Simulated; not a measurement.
# Where in k electrons pass: Rh(111) / one layer of Tc(0001) / Rh(111)

Electrons pass Rh(111) / one layer of Tc(0001) / Rh(111) along the stacking direction (PBE). Each point is one wave vector in the plane, which is kept on the way through; one spin is counted, at 0.01 eV from the Fermi level. The mesh has 32 × 32 points. All parts share one lattice in the plane, so those that would have another are stretched or squeezed there. The atoms stand where they were built, without relaxation.

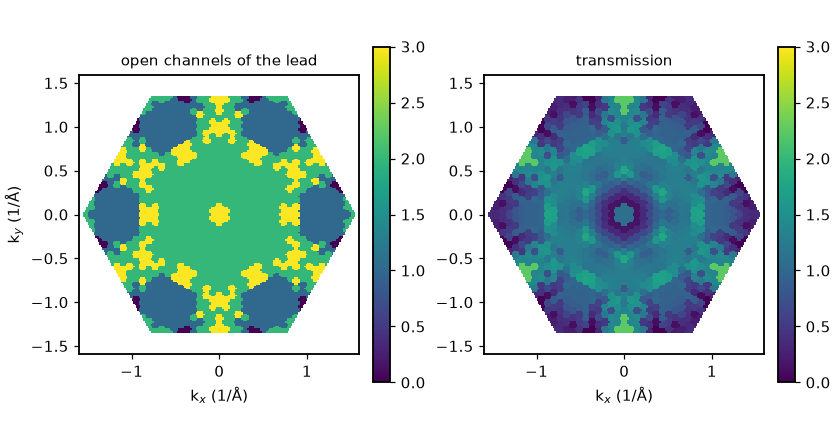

Averaged over the zone the lead offers 1.79 channels a cell and 1.00 passes, 56 %.

Unless a measurement is named, the values are calculated.

Run time: 1.8 min on 4 threads of Intel Xeon Platinum 8488C (Sapphire Rapids), shared host (SCF and transmission, PBE, TcRh8, 9 atoms, k-mesh 16×16×2, cutoff 500 eV).
